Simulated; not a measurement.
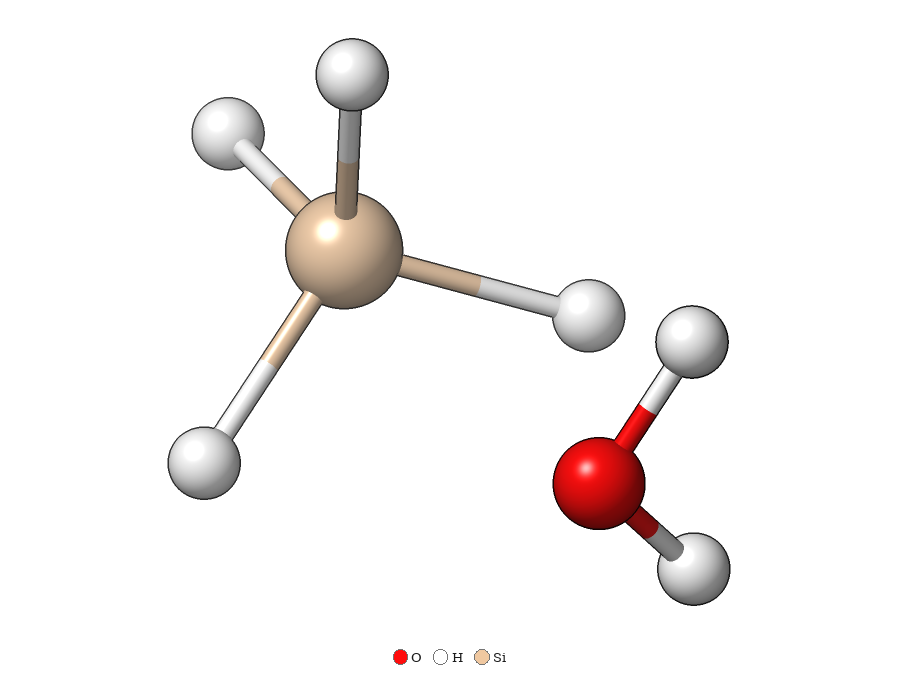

The geometry was computed by an optimisation with PBE-D4/def2-SVP. No frequency run is at hand to confirm it as a minimum. Method: RKS PBE-D4/def2-SVP.

### Estimate the dipole moment.

1.93 D.

### Estimate the dispersion correction.

−7.9 kJ/mol.

Timing: the run behind this (8 atoms in its input) took 11 s of wall time on 2 threads of Arm Neoverse V1. The host was shared with other jobs. The program was a development build.
